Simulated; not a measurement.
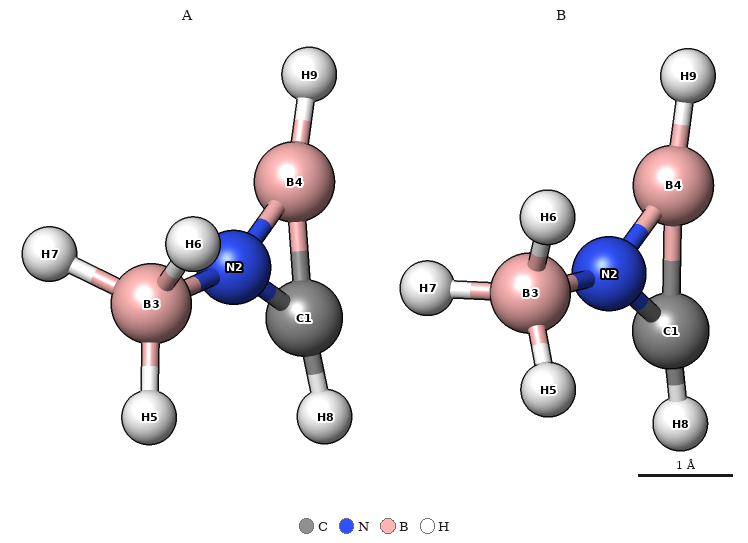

Two geometries of CH5B2N, drawn at one scale. One is the start of a relaxation, the other its converged end. A ball-and-stick model, seen from a free direction.

All numbers below come from RKS PBE-D4/def2-SVP. Set-up: force threshold 0.03 eV/Å; at most 250 steps.

Q: Which geometry has the lower energy?

A: Structure A is the relaxed one. Over 10 accepted moves (12 points after the start) the energy falls by 0.902 eV. Largest force component: 5.3 eV/Å at the start, 0.017 eV/Å at the end. The line search rejected the trial steps at points 7, 8 of the run, counted from 0. The atom that moves furthest after the best rigid fit is H5 (0.49 Å). By element the largest moves are H 0.49 Å, C 0.22 Å, B 0.14 Å, N 0.07 Å. Some distances before and after: C1–B4 1.589 → 1.464 Å, B3–H6 1.150 → 1.239 Å, N2–B3 1.438 → 1.521 Å, B3–H5 1.150 → 1.226 Å. Bond angles that change, for instance: B3–N2–B4 145.4° → 155.5°, N2–B4–H9 135.1° → 144.8°, C1–B4–H9 169.4° → 160.8°. Among other motions, torsion angles change about N2–B3 by about 30°.

Cost: a run of the calculation behind this (9 atoms in its input) needed 19 s of wall time on 2 threads of Intel Xeon Platinum 8259CL. Launch command: `dft run in.yaml --threads 2 --pin off --events-out ev --progress --plain --max-ram 4352MiB`. The host was shared, and the program was a development build.
